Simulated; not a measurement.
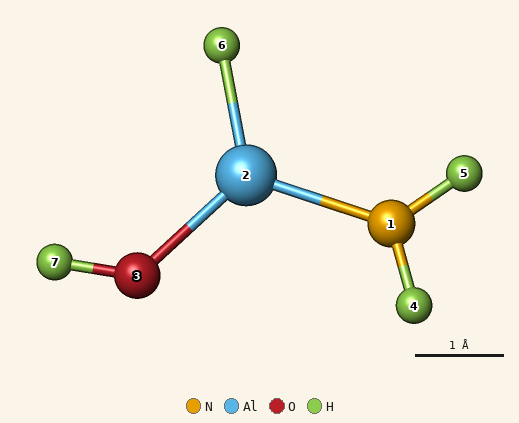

**Figure 1.** The structure as given in the input (ball-and-stick view, seen at a tilt; atoms are numbered from 1 in the order of the input). Sticks mark near contacts.

# Run report: AlNH₄O, molecular dynamics (part 1 of 3)

System: AlNH₄O.
Method: RKS B3LYP-D4/def2-SVP.

It belongs to a series of runs on one base structure; here: dynamics from the start. Figures and captions count atoms from 1; the log counts them from 0 in places.

### The program's output
```
Engine: dft, aarch64-unknown-linux-gnu
Functional definition: B3LYP
  parameter a0 = 0.2
  parameter ax = 0.72
  parameter ac = 0.81
  exchange = (1 - a0 - ax)*slater_x + ax*b88_x + a0*exact_x
  correlation = (1 - ac)*vwn_rpa_c + ac*lyp_c
these checks for a lower state are left out or cut short: stability, starts, cluster_reference, orbital_swaps, neighbouring_geometries, increment
682 factors; integrals over basis functions are off by at most 3.2e-4 eV
mean field evaluation 1: about -10185.5449 eV, gradient 7.8e1 eV
mean field evaluation 2: about -10157.9604 eV, gradient 1.3e2 eV
mean field evaluation 4: about -10197.1560 eV, gradient 2.4e0 eV
mean field evaluation 8: about -10197.1689 eV, gradient 1.7e-1 eV
mean field evaluation 16: about -10197.1689 eV, gradient 4.4e-6 eV
mean field -10197.16894587 eV, -374.7390468712 hartree, gradient 4.4e-6 eV, S^2 0.000000; 0 other end points of the search recorded, 0 dependent functions left out
the calculation of the forces begins
reference -10197.16917370 eV, -374.7390552439 hartree; 16, 16 occupied and 50, 50 virtual orbitals, 682 factors
md step     0: t =     0.00 fs  T =   500.0 K  F+E_penalty+E_count = -10197.31176784 eV  E_kin = 0.323150 eV  conserved = -10196.98861785 eV  (14 SCF iters)
these checks for a lower state are left out or cut short: stability, starts, cluster_reference, orbital_swaps, neighbouring_geometries, increment
682 factors; integrals over basis functions are off by at most 3.2e-4 eV
mean field -10197.12685095 eV, -374.7374999114 hartree, gradient 1.5e-6 eV, S^2 0.000000; 0 other end points of the search recorded, 0 dependent functions left out
the calculation of the forces begins
reference -10197.12707783 eV, -374.7375082491 hartree; 16, 16 occupied and 50, 50 virtual orbitals, 682 factors
md step     1: t =     1.00 fs  T =   442.7 K  F+E_penalty+E_count = -10197.26980366 eV  E_kin = 0.286135 eV  conserved = -10196.98366900 eV  (17 SCF iters, 3 dispersion substeps)
[... from here on the SCF iterations and repeated set-up lines of each step are left out, up to the last step ...]
md step     2: t =     2.00 fs  T =   357.0 K  F+E_penalty+E_count = -10197.20898897 eV  E_kin = 0.230705 eV  conserved = -10196.97829165 eV  (17 SCF iters, 3 dispersion substeps)
md step     3: t =     3.00 fs  T =   346.8 K  F+E_penalty+E_count = -10197.20507279 eV  E_kin = 0.224110 eV  conserved = -10196.98098850 eV  (17 SCF iters, 3 dispersion substeps)
md step     4: t =     4.00 fs  T =   368.3 K  F+E_penalty+E_count = -10197.22347816 eV  E_kin = 0.238035 eV  conserved = -10196.98550155 eV  (17 SCF iters, 3 dispersion substeps)
md step     5: t =     5.00 fs  T =   330.4 K  F+E_penalty+E_count = -10197.19873825 eV  E_kin = 0.213569 eV  conserved = -10196.98527137 eV  (18 SCF iters, 3 dispersion substeps)
md step     6: t =     6.00 fs  T =   244.7 K  F+E_penalty+E_count = -10197.13772581 eV  E_kin = 0.158144 eV  conserved = -10196.97973277 eV  (17 SCF iters, 3 dispersion substeps)
md step     7: t =     7.00 fs  T =   221.5 K  F+E_penalty+E_count = -10197.12097563 eV  E_kin = 0.143144 eV  conserved = -10196.97803839 eV  (17 SCF iters, 3 dispersion substeps)
md step     8: t =     8.00 fs  T =   281.0 K  F+E_penalty+E_count = -10197.16697867 eV  E_kin = 0.181629 eV  conserved = -10196.98563309 eV  (17 SCF iters, 3 dispersion substeps)
md step     9: t =     9.00 fs  T =   290.6 K  F+E_penalty+E_count = -10197.17447172 eV  E_kin = 0.187810 eV  conserved = -10196.98704939 eV  (16 SCF iters, 3 dispersion substeps)
md step    10: t =    10.00 fs  T =   219.5 K  F+E_penalty+E_count = -10197.12187257 eV  E_kin = 0.141885 eV  conserved = -10196.98048192 eV  (16 SCF iters, 3 dispersion substeps)
md step    11: t =    11.00 fs  T =   182.0 K  F+E_penalty+E_count = -10197.09639567 eV  E_kin = 0.117620 eV  conserved = -10196.97936952 eV  (17 SCF iters, 3 dispersion substeps)
md step    12: t =    12.00 fs  T =   210.5 K  F+E_penalty+E_count = -10197.11823796 eV  E_kin = 0.136045 eV  conserved = -10196.98289938 eV  (17 SCF iters, 3 dispersion substeps)
md step    13: t =    13.00 fs  T =   237.4 K  F+E_penalty+E_count = -10197.13726944 eV  E_kin = 0.153451 eV  conserved = -10196.98467045 eV  (18 SCF iters, 3 dispersion substeps)
md step    14: t =    14.00 fs  T =   217.8 K  F+E_penalty+E_count = -10197.12374757 eV  E_kin = 0.140741 eV  conserved = -10196.98402223 eV  (17 SCF iters, 3 dispersion substeps)
md step    15: t =    15.00 fs  T =   174.0 K  F+E_penalty+E_count = -10197.09159962 eV  E_kin = 0.112438 eV  conserved = -10196.98033264 eV  (17 SCF iters, 3 dispersion substeps)
md step    16: t =    16.00 fs  T =   179.9 K  F+E_penalty+E_count = -10197.09478379 eV  E_kin = 0.116290 eV  conserved = -10196.97982038 eV  (18 SCF iters, 3 dispersion substeps)
md step    17: t =    17.00 fs  T =   237.5 K  F+E_penalty+E_count = -10197.13715011 eV  E_kin = 0.153516 eV  conserved = -10196.98516158 eV  (17 SCF iters, 3 dispersion substeps)
md step    18: t =    18.00 fs  T =   258.1 K  F+E_penalty+E_count = -10197.14958773 eV  E_kin = 0.166794 eV  conserved = -10196.98457702 eV  (17 SCF iters, 3 dispersion substeps)
md step    19: t =    19.00 fs  T =   239.4 K  F+E_penalty+E_count = -10197.13400459 eV  E_kin = 0.154744 eV  conserved = -10196.98131701 eV  (17 SCF iters, 3 dispersion substeps)
md step    20: t =    20.00 fs  T =   239.3 K  F+E_penalty+E_count = -10197.13366545 eV  E_kin = 0.154657 eV  conserved = -10196.98134399 eV  (17 SCF iters, 3 dispersion substeps)
md step    21: t =    21.00 fs  T =   265.6 K  F+E_penalty+E_count = -10197.15117661 eV  E_kin = 0.171685 eV  conserved = -10196.98213897 eV  (17 SCF iters, 3 dispersion substeps)
md step    22: t =    22.00 fs  T =   296.9 K  F+E_penalty+E_count = -10197.17229751 eV  E_kin = 0.191906 eV  conserved = -10196.98340402 eV  (17 SCF iters, 3 dispersion substeps)
md step    23: t =    23.00 fs  T =   302.9 K  F+E_penalty+E_count = -10197.17680180 eV  E_kin = 0.195766 eV  conserved = -10196.98445524 eV  (16 SCF iters, 3 dispersion substeps)
md step    24: t =    24.00 fs  T =   270.8 K  F+E_penalty+E_count = -10197.15348713 eV  E_kin = 0.175014 eV  conserved = -10196.98229611 eV  (16 SCF iters, 3 dispersion substeps)
md step    25: t =    25.00 fs  T =   243.1 K  F+E_penalty+E_count = -10197.13370328 eV  E_kin = 0.157145 eV  conserved = -10196.98075981 eV  (17 SCF iters, 3 dispersion substeps)
md step    26: t =    26.00 fs  T =   245.3 K  F+E_penalty+E_count = -10197.13742876 eV  E_kin = 0.158569 eV  conserved = -10196.98343743 eV  (17 SCF iters, 3 dispersion substeps)
md step    27: t =    27.00 fs  T =   236.0 K  F+E_penalty+E_count = -10197.13154534 eV  E_kin = 0.152541 eV  conserved = -10196.98397022 eV  (16 SCF iters, 3 dispersion substeps)
md step    28: t =    28.00 fs  T =   198.1 K  F+E_penalty+E_count = -10197.10501877 eV  E_kin = 0.128063 eV  conserved = -10196.98228657 eV  (17 SCF iters, 3 dispersion substeps)
md step    29: t =    29.00 fs  T =   163.4 K  F+E_penalty+E_count = -10197.08059253 eV  E_kin = 0.105609 eV  conserved = -10196.98063413 eV  (17 SCF iters, 3 dispersion substeps)
md step    30: t =    30.00 fs  T =   164.5 K  F+E_penalty+E_count = -10197.08123976 eV  E_kin = 0.106290 eV  conserved = -10196.98090411 eV  (17 SCF iters, 3 dispersion substeps)
md step    31: t =    31.00 fs  T =   194.5 K  F+E_penalty+E_count = -10197.10233957 eV  E_kin = 0.125721 eV  conserved = -10196.98292363 eV  (17 SCF iters, 3 dispersion substeps)
md step    32: t =    32.00 fs  T =   210.3 K  F+E_penalty+E_count = -10197.11376195 eV  E_kin = 0.135942 eV  conserved = -10196.98453650 eV  (17 SCF iters, 3 dispersion substeps)
md step    33: t =    33.00 fs  T =   186.0 K  F+E_penalty+E_count = -10197.09558494 eV  E_kin = 0.120225 eV  conserved = -10196.98249627 eV  (18 SCF iters, 3 dispersion substeps)
md step    34: t =    34.00 fs  T =   164.4 K  F+E_penalty+E_count = -10197.07881026 eV  E_kin = 0.106222 eV  conserved = -10196.98010981 eV  (17 SCF iters, 3 dispersion substeps)
md step    35: t =    35.00 fs  T =   187.4 K  F+E_penalty+E_count = -10197.09578137 eV  E_kin = 0.121113 eV  conserved = -10196.98259414 eV  (17 SCF iters, 3 dispersion substeps)
md step    36: t =    36.00 fs  T =   209.1 K  F+E_penalty+E_count = -10197.11200357 eV  E_kin = 0.135124 eV  conserved = -10196.98527896 eV  (17 SCF iters, 3 dispersion substeps)
md step    37: t =    37.00 fs  T =   176.5 K  F+E_penalty+E_count = -10197.08811551 eV  E_kin = 0.114078 eV  conserved = -10196.98291263 eV  (17 SCF iters, 3 dispersion substeps)
md step    38: t =    38.00 fs  T =   129.8 K  F+E_penalty+E_count = -10197.05400765 eV  E_kin = 0.083875 eV  conserved = -10196.97939937 eV  (17 SCF iters, 3 dispersion substeps)
md step    39: t =    39.00 fs  T =   138.7 K  F+E_penalty+E_count = -10197.05953466 eV  E_kin = 0.089648 eV  conserved = -10196.97951114 eV  (17 SCF iters, 3 dispersion substeps)
md step    40: t =    40.00 fs  T =   203.5 K  F+E_penalty+E_count = -10197.10399144 eV  E_kin = 0.131530 eV  conserved = -10196.98255997 eV  (17 SCF iters, 3 dispersion substeps)
md step    41: t =    41.00 fs  T =   257.5 K  F+E_penalty+E_count = -10197.14115983 eV  E_kin = 0.166437 eV  conserved = -10196.98547839 eV  (18 SCF iters, 3 dispersion substeps)
md step    42: t =    42.00 fs  T =   249.0 K  F+E_penalty+E_count = -10197.13241399 eV  E_kin = 0.160922 eV  conserved = -10196.98298917 eV  (18 SCF iters, 3 dispersion substeps)
md step    43: t =    43.00 fs  T =   235.1 K  F+E_penalty+E_count = -10197.11787839 eV  E_kin = 0.151913 eV  conserved = -10196.97818866 eV  (17 SCF iters, 3 dispersion substeps)
md step    44: t =    44.00 fs  T =   294.6 K  F+E_penalty+E_count = -10197.15982605 eV  E_kin = 0.190373 eV  conserved = -10196.98249184 eV  (17 SCF iters, 3 dispersion substeps)
md step    45: t =    45.00 fs  T =   350.5 K  F+E_penalty+E_count = -10197.19998585 eV  E_kin = 0.226547 eV  conserved = -10196.98749134 eV  (17 SCF iters, 3 dispersion substeps)
md step    46: t =    46.00 fs  T =   309.3 K  F+E_penalty+E_count = -10197.16801633 eV  E_kin = 0.199877 eV  conserved = -10196.98324639 eV  (17 SCF iters, 3 dispersion substeps)
md step    47: t =    47.00 fs  T =   239.3 K  F+E_penalty+E_count = -10197.11718179 eV  E_kin = 0.154676 eV  conserved = -10196.97850618 eV  (17 SCF iters, 3 dispersion substeps)
md step    48: t =    48.00 fs  T =   237.0 K  F+E_penalty+E_count = -10197.11603806 eV  E_kin = 0.153154 eV  conserved = -10196.97967849 eV  (17 SCF iters, 3 dispersion substeps)
md step    49: t =    49.00 fs  T =   284.2 K  F+E_penalty+E_count = -10197.14986408 eV  E_kin = 0.183692 eV  conserved = -10196.98385618 eV  (17 SCF iters, 3 dispersion substeps)
md step    50: t =    50.00 fs  T =   293.8 K  F+E_penalty+E_count = -10197.15686990 eV  E_kin = 0.189874 eV  conserved = -10196.98568639 eV  (17 SCF iters, 3 dispersion substeps)
md step    51: t =    51.00 fs  T =   240.2 K  F+E_penalty+E_count = -10197.11607401 eV  E_kin = 0.155240 eV  conserved = -10196.98047288 eV  (17 SCF iters, 3 dispersion substeps)
md step    52: t =    52.00 fs  T =   226.3 K  F+E_penalty+E_count = -10197.10301582 eV  E_kin = 0.146251 eV  conserved = -10196.97724990 eV  (17 SCF iters, 3 dispersion substeps)
md step    53: t =    53.00 fs  T =   299.6 K  F+E_penalty+E_count = -10197.15689514 eV  E_kin = 0.193627 eV  conserved = -10196.98472938 eV  (17 SCF iters, 3 dispersion substeps)
md step    54: t =    54.00 fs  T =   331.0 K  F+E_penalty+E_count = -10197.17843337 eV  E_kin = 0.213912 eV  conserved = -10196.98717425 eV  (16 SCF iters, 3 dispersion substeps)
md step    55: t =    55.00 fs  T =   267.9 K  F+E_penalty+E_count = -10197.13009357 eV  E_kin = 0.173151 eV  conserved = -10196.98074507 eV  (17 SCF iters, 3 dispersion substeps)
md step    56: t =    56.00 fs  T =   223.5 K  F+E_penalty+E_count = -10197.09758620 eV  E_kin = 0.144447 eV  conserved = -10196.97790225 eV  (17 SCF iters, 3 dispersion substeps)
md step    57: t =    57.00 fs  T =   261.5 K  F+E_penalty+E_count = -10197.12460042 eV  E_kin = 0.169030 eV  conserved = -10196.98130350 eV  (17 SCF iters, 3 dispersion substeps)
md step    58: t =    58.00 fs  T =   315.7 K  F+E_penalty+E_count = -10197.16239511 eV  E_kin = 0.204044 eV  conserved = -10196.98525928 eV  (18 SCF iters, 3 dispersion substeps)
md step    59: t =    59.00 fs  T =   302.9 K  F+E_penalty+E_count = -10197.15200331 eV  E_kin = 0.195784 eV  conserved = -10196.98440657 eV  (17 SCF iters, 3 dispersion substeps)
md step    60: t =    60.00 fs  T =   248.5 K  F+E_penalty+E_count = -10197.10974052 eV  E_kin = 0.160578 eV  conserved = -10196.97850823 eV  (17 SCF iters, 3 dispersion substeps)
md step    61: t =    61.00 fs  T =   263.7 K  F+E_penalty+E_count = -10197.11837530 eV  E_kin = 0.170441 eV  conserved = -10196.97837593 eV  (17 SCF iters, 3 dispersion substeps)
md step    62: t =    62.00 fs  T =   347.7 K  F+E_penalty+E_count = -10197.17818853 eV  E_kin = 0.224714 eV  conserved = -10196.98524797 eV  (17 SCF iters, 3 dispersion substeps)
md step    63: t =    63.00 fs  T =   375.2 K  F+E_penalty+E_count = -10197.19489393 eV  E_kin = 0.242484 eV  conserved = -10196.98577662 eV  (17 SCF iters, 3 dispersion substeps)
md step    64: t =    64.00 fs  T =   329.3 K  F+E_penalty+E_count = -10197.15760408 eV  E_kin = 0.212832 eV  conserved = -10196.97971022 eV  (17 SCF iters, 3 dispersion substeps)
md step    65: t =    65.00 fs  T =   319.7 K  F+E_penalty+E_count = -10197.14846017 eV  E_kin = 0.206609 eV  conserved = -10196.97825485 eV  (17 SCF iters, 3 dispersion substeps)
md step    66: t =    66.00 fs  T =   377.9 K  F+E_penalty+E_count = -10197.18918338 eV  E_kin = 0.244225 eV  conserved = -10196.98295799 eV  (17 SCF iters, 3 dispersion substeps)
md step    67: t =    67.00 fs  T =   413.4 K  F+E_penalty+E_count = -10197.21314940 eV  E_kin = 0.267197 eV  conserved = -10196.98578089 eV  (17 SCF iters, 3 dispersion substeps)
md step    68: t =    68.00 fs  T =   368.0 K  F+E_penalty+E_count = -10197.17888410 eV  E_kin = 0.237855 eV  conserved = -10196.98267963 eV  (17 SCF iters, 3 dispersion substeps)
md step    69: t =    69.00 fs  T =   301.9 K  F+E_penalty+E_count = -10197.13065912 eV  E_kin = 0.195136 eV  conserved = -10196.97875064 eV  (17 SCF iters, 3 dispersion substeps)
md step    70: t =    70.00 fs  T =   294.1 K  F+E_penalty+E_count = -10197.12550361 eV  E_kin = 0.190106 eV  conserved = -10196.98004865 eV  (17 SCF iters, 3 dispersion substeps)
md step    71: t =    71.00 fs  T =   317.5 K  F+E_penalty+E_count = -10197.14381542 eV  E_kin = 0.205226 eV  conserved = -10196.98472026 eV  (17 SCF iters, 3 dispersion substeps)
md step    72: t =    72.00 fs  T =   286.4 K  F+E_penalty+E_count = -10197.12123847 eV  E_kin = 0.185121 eV  conserved = -10196.98372874 eV  (17 SCF iters, 3 dispersion substeps)
md step    73: t =    73.00 fs  T =   221.3 K  F+E_penalty+E_count = -10197.07209859 eV  E_kin = 0.143017 eV  conserved = -10196.97795427 eV  (17 SCF iters, 3 dispersion substeps)
md step    74: t =    74.00 fs  T =   224.0 K  F+E_penalty+E_count = -10197.07347844 eV  E_kin = 0.144757 eV  conserved = -10196.97871922 eV  (17 SCF iters, 3 dispersion substeps)
md step    75: t =    75.00 fs  T =   282.1 K  F+E_penalty+E_count = -10197.11527504 eV  E_kin = 0.182325 eV  conserved = -10196.98424749 eV  (17 SCF iters, 3 dispersion substeps)
md step    76: t =    76.00 fs  T =   294.3 K  F+E_penalty+E_count = -10197.12164286 eV  E_kin = 0.190237 eV  conserved = -10196.98420428 eV  (16 SCF iters, 3 dispersion substeps)
md step    77: t =    77.00 fs  T =   252.0 K  F+E_penalty+E_count = -10197.08935761 eV  E_kin = 0.162842 eV  conserved = -10196.98075331 eV  (16 SCF iters, 3 dispersion substeps)
md step    78: t =    78.00 fs  T =   221.5 K  F+E_penalty+E_count = -10197.06733030 eV  E_kin = 0.143131 eV  conserved = -10196.97970197 eV  (17 SCF iters, 3 dispersion substeps)
md step    79: t =    79.00 fs  T =   234.6 K  F+E_penalty+E_count = -10197.07541316 eV  E_kin = 0.151628 eV  conserved = -10196.98052565 eV  (16 SCF iters, 3 dispersion substeps)
md step    80: t =    80.00 fs  T =   266.4 K  F+E_penalty+E_count = -10197.09753654 eV  E_kin = 0.172199 eV  conserved = -10196.98345697 eV  (16 SCF iters, 3 dispersion substeps)
md step    81: t =    81.00 fs  T =   261.4 K  F+E_penalty+E_count = -10197.09241128 eV  E_kin = 0.168958 eV  conserved = -10196.98304416 eV  (17 SCF iters, 3 dispersion substeps)
md step    82: t =    82.00 fs  T =   230.1 K  F+E_penalty+E_count = -10197.06653709 eV  E_kin = 0.148726 eV  conserved = -10196.97878961 eV  (17 SCF iters, 3 dispersion substeps)
md step    83: t =    83.00 fs  T =   245.3 K  F+E_penalty+E_count = -10197.07554947 eV  E_kin = 0.158557 eV  conserved = -10196.97933119 eV  (17 SCF iters, 3 dispersion substeps)
md step    84: t =    84.00 fs  T =   302.3 K  F+E_penalty+E_count = -10197.11396399 eV  E_kin = 0.195387 eV  conserved = -10196.98250090 eV  (17 SCF iters, 3 dispersion substeps)
md step    85: t =    85.00 fs  T =   347.5 K  F+E_penalty+E_count = -10197.14044376 eV  E_kin = 0.224614 eV  conserved = -10196.98165378 eV  (17 SCF iters, 3 dispersion substeps)
md step    86: t =    86.00 fs  T =   376.7 K  F+E_penalty+E_count = -10197.15789838 eV  E_kin = 0.243484 eV  conserved = -10196.98237165 eV  (17 SCF iters, 3 dispersion substeps)
md step    87: t =    87.00 fs  T =   382.9 K  F+E_penalty+E_count = -10197.15895008 eV  E_kin = 0.247478 eV  conserved = -10196.98168028 eV  (18 SCF iters, 3 dispersion substeps)
md step    88: t =    88.00 fs  T =   383.5 K  F+E_penalty+E_count = -10197.15451610 eV  E_kin = 0.247846 eV  conserved = -10196.97916221 eV  (17 SCF iters, 3 dispersion substeps)
md step    89: t =    89.00 fs  T =   412.2 K  F+E_penalty+E_count = -10197.17340312 eV  E_kin = 0.266397 eV  conserved = -10196.98187999 eV  (17 SCF iters, 3 dispersion substeps)
md step    90: t =    90.00 fs  T =   423.8 K  F+E_penalty+E_count = -10197.18060375 eV  E_kin = 0.273895 eV  conserved = -10196.98409454 eV  (17 SCF iters, 3 dispersion substeps)
md step    91: t =    91.00 fs  T =   383.0 K  F+E_penalty+E_count = -10197.14846466 eV  E_kin = 0.247533 eV  conserved = -10196.98074934 eV  (17 SCF iters, 3 dispersion substeps)
md step    92: t =    92.00 fs  T =   345.5 K  F+E_penalty+E_count = -10197.12060188 eV  E_kin = 0.223325 eV  conserved = -10196.97930013 eV  (17 SCF iters, 3 dispersion substeps)
md step    93: t =    93.00 fs  T =   349.8 K  F+E_penalty+E_count = -10197.12216890 eV  E_kin = 0.226059 eV  conserved = -10196.98024949 eV  (17 SCF iters, 3 dispersion substeps)
md step    94: t =    94.00 fs  T =   374.8 K  F+E_penalty+E_count = -10197.13835838 eV  E_kin = 0.242204 eV  conserved = -10196.98251054 eV  (17 SCF iters, 3 dispersion substeps)
```

The B3LYP-D4/def2-SVP dynamics run behind this (7 atoms in its input) took 3.6 min on one thread of Arm Neoverse V1, with a peak memory of 0.1 GiB. Command: `dft run input.yaml --threads 1 --pin off --max-ram 2048MiB --backend cpu --events-out ev --progress --plain --runs-dir out`. The host was shared with other jobs. The program was a development build.
